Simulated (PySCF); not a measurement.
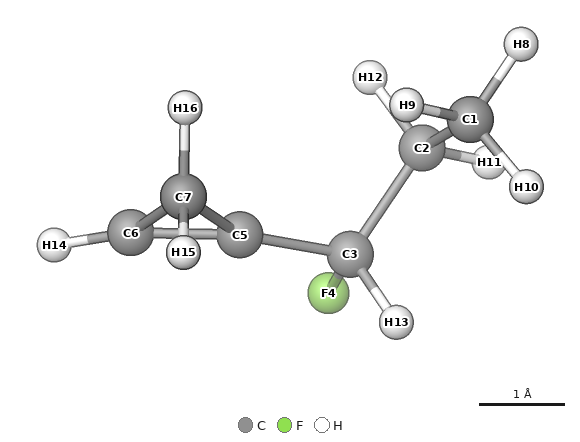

C₆H₉F, before the relaxation. Style: ball-and-stick. Shown from a free direction.

The start comes from GFN2-xTB. Its atoms were then displaced at random by about 0.01 Å.

Level of theory: PySCF 2.14.0, density-fitted response routines, PBE0-D3(BJ)/def2-SVP geometry optimisation, gas phase.

```xyz
16

C    -1.7287    0.5764    0.8330
C    -1.2057   -0.7835    0.4957
C    -0.2210   -0.7324   -0.6727
F     0.0064   -2.0134   -1.1619
C     1.0996   -0.1893   -0.2783
C     2.3858   -0.2764   -0.1198
C     1.7961    1.0270    0.2990
H    -2.4252    0.5422    1.6600
H    -0.9475    1.2882    1.1162
H    -2.2849    1.0139   -0.0143
H    -2.0234   -1.4484    0.2149
H    -0.6999   -1.2110    1.3764
H    -0.6475   -0.1367   -1.5089
H     3.2749   -0.8300   -0.1958
H     1.9183    1.8957   -0.3244
H     1.6836    1.2753    1.3614
```

**Where does the relaxation end?**

The largest move after the best rigid fit is that of H9, 0.18 Å. By element the largest moves are H 0.18 Å, F 0.09 Å, C 0.07 Å. Near-neighbour distances that change, for instance: C6–H14 1.050 → 1.086 Å, C1–C2 1.496 → 1.519 Å, C1–H8 1.082 → 1.100 Å, C5–C7 1.516 → 1.500 Å. Bond angles that change, for instance: F4–C3–C5 106.6° → 109.3°, C3–C5–C6 153.0° → 150.3°, C1–C2–C3 111.5° → 114.0°. The energy falls by 9.64 kJ/mol in 8 geometry steps. Cost: 76 s on 1 thread of Arm Neoverse V2, on a shared host.

Final geometry:

```xyz
16

C    -1.7284    0.5889    0.8759
C    -1.2260   -0.7866    0.4713
C    -0.1941   -0.7648   -0.6493
F     0.0129   -2.0547   -1.0866
C     1.0961   -0.1704   -0.2534
C     2.3826   -0.2613   -0.1101
C     1.7842    1.0653    0.2475
H    -2.5042    0.5058    1.6509
H    -0.9211    1.2175    1.2786
H    -2.1711    1.1234    0.0205
H    -2.0597   -1.4125    0.1142
H    -0.7836   -1.3124    1.3330
H    -0.5969   -0.1823   -1.5016
H     3.2943   -0.8461   -0.1902
H     1.9130    1.9295   -0.4258
H     1.6829    1.3581    1.3058
```

After the run, drawn alike:

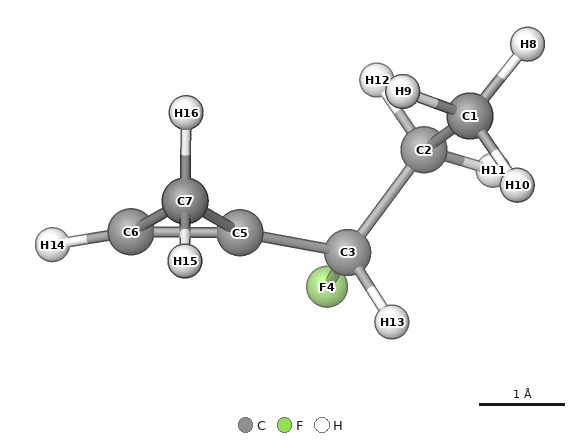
